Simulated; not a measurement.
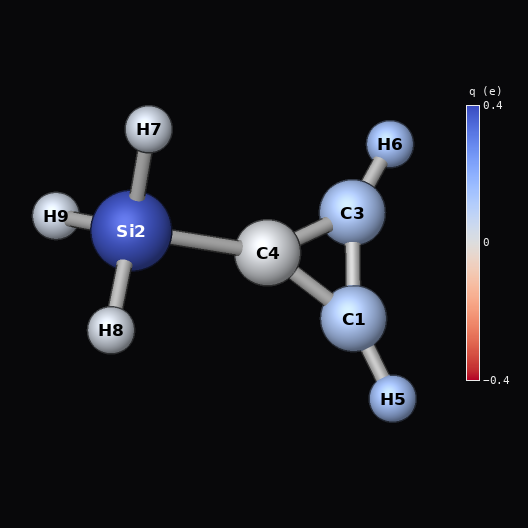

Atoms are coloured by their Mulliken charges. Charge +1, singlet. Computed geometry: PBE-D4/def2-SVP optimisation. No frequency run is at hand to confirm it as a minimum. Level of theory: RKS PBE-D4/def2-SVP.

Give the Mulliken charges atom by atom.

```csv
atom,value (e)
C1,0.11
Si2,0.38
C3,0.12
C4,0.01
H5,0.14
H6,0.14
H7,0.03
H8,0.03
H9,0.04
```

Mulliken values depend strongly on the basis set and can even reverse the polarity of a bond.

The run behind this (9 atoms in its input) took 26 s (wall time) on 2 threads of Arm Neoverse V2. The host was shared with other jobs. The program was a development build.
